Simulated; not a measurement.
CH3ClMoO2S

```yaml
atoms:
  - { symbol: C, position_ang: [-1.0331, 1.0468, 0.6200] }
  - { symbol: Cl, position_ang: [3.0992, -0.8245, 0.0815] }
  - { symbol: Mo, position_ang: [0.9718, -0.8678, -0.7081] }
  - { symbol: O, position_ang: [0.0355, 0.6020, -0.1692] }
  - { symbol: O, position_ang: [0.9788, -0.9496, -2.3702] }
  - { symbol: S, position_ang: [-0.0281, -2.5681, 0.0413] }
  - { symbol: H, position_ang: [-0.6551, 1.7711, 1.3583] }
  - { symbol: H, position_ang: [-1.7789, 1.5437, -0.0193] }
  - { symbol: H, position_ang: [-1.5015, 0.2003, 1.1486] }
```

Geometry: PBE0-D4/def2-SVP; core potentials replace the inner electrons of Mo.

The calculation used isolated molecule in a Gaussian basis; Kohn-Sham density functional theory, functional PBE0.

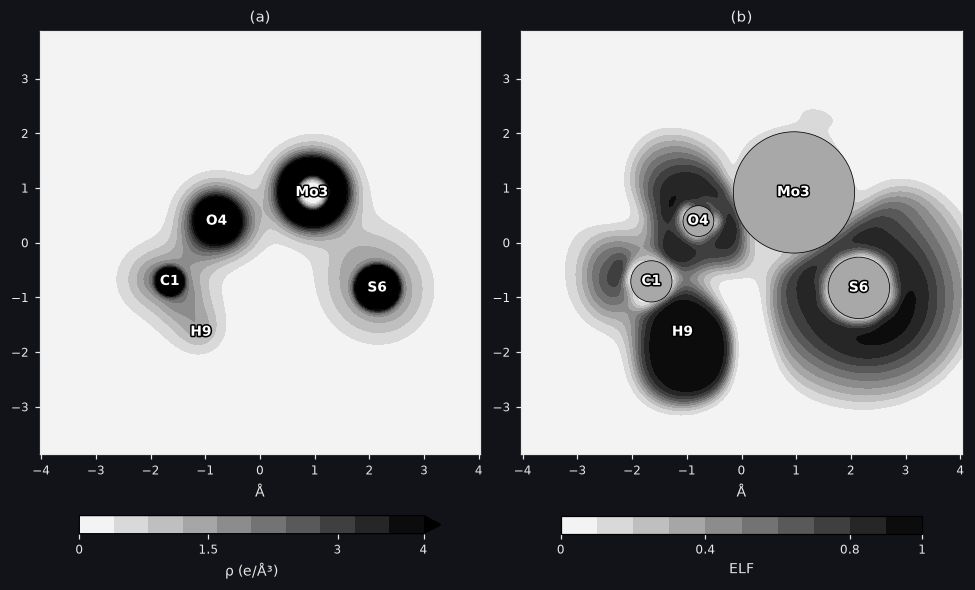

Figure 1. (a) electron density; (b) ELF on the plane of atoms O4, Mo3 and S6. Grey discs cover the atomic cores in the ELF map.

Question: Describe what can be read from this map.

Answer:
- The section cuts through C, Mo, O, S and H sites.
- C–O (1.40 Å): the density is about 2 e/Å³ at the midpoint, with its minimum of 1.7 e/Å³ about 0.5 Å from C; the ELF peaks at about 0.90 between the atoms: a polar covalent bond.
- Mo–S (2.11 Å): ρ at the midpoint is about 1.1 e/Å³; the ELF peaks at about 0.75 in the valence shell of S, 0.8 Å from its nucleus, and is about 0.50 at the midpoint.
- C–H (1.10 Å): ρ is about 2 e/Å³ halfway; the ELF climbs to about 1 towards the hydrogen, as it does in any bond to H: an ordinary covalent bond to hydrogen.
- Mo–O (1.82 Å): ρ at the midpoint is about 1.2 e/Å³; the ELF peaks at about 0.80 in the valence shell of O, 0.6 Å from its nucleus, and drops to about 0.25 between the two atoms.

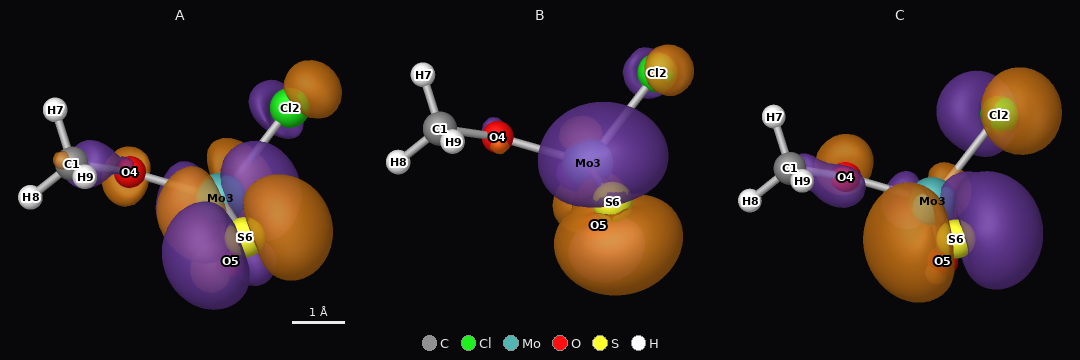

Figure 2. Three frontier orbitals at ±0.1 Å⁻³ᐟ² (orange and purple are the two phases), in no order.

Question: Which picture is the HOMO−1, the HOMO and the LUMO?

Answer: C is the HOMO−1 (−8.65 eV). It lies mainly on S6 (about 55 %), Cl2 (about 20 %) and Mo3 (about 15 %); largely a combination of lone pairs on S6 and Cl2. B is the HOMO (−8.04 eV). By Hirshfeld shares it lies mainly on S6 (about 70 %), O5 (about 15 %) and Mo3 (about 10 %); largely a lone pair of S6. A is the LUMO (−3.33 eV). It lies mainly on Mo3 (about 50 %), S6 (about 35 %) and Cl2 (about 5 %).

Question: What is the HOMO–LUMO gap?

Answer: 4.71 eV between the orbital energies.

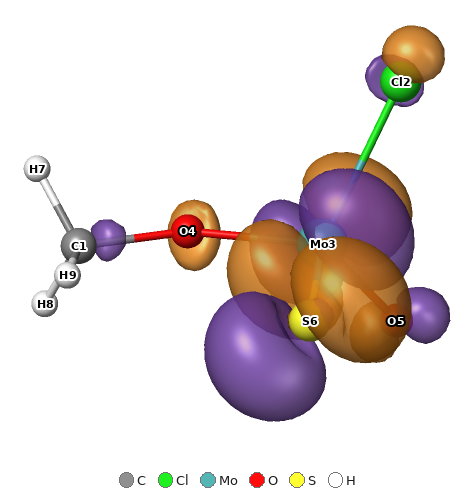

Figure 3. One frontier orbital at ±0.15 Å⁻³ᐟ² (orange and purple are the two phases), seen at a tilt.

Question: Which orbital is it: HOMO or LUMO?

Answer: The LUMO, at −3.33 eV. By Hirshfeld shares it lies mainly on Mo3 (about 50 %), S6 (about 35 %) and Cl2 (about 5 %).

Cost: the run behind this (9 atoms in its input) took 9.3 s of wall time on 2 threads of Arm Neoverse V2. The command was `dft run input.yaml --threads 2 --pin off --max-ram 5220MiB --events-out events.jsonl --progress --plain --runs-dir runs`. The host was shared, so the time is rough. The program was a development build.
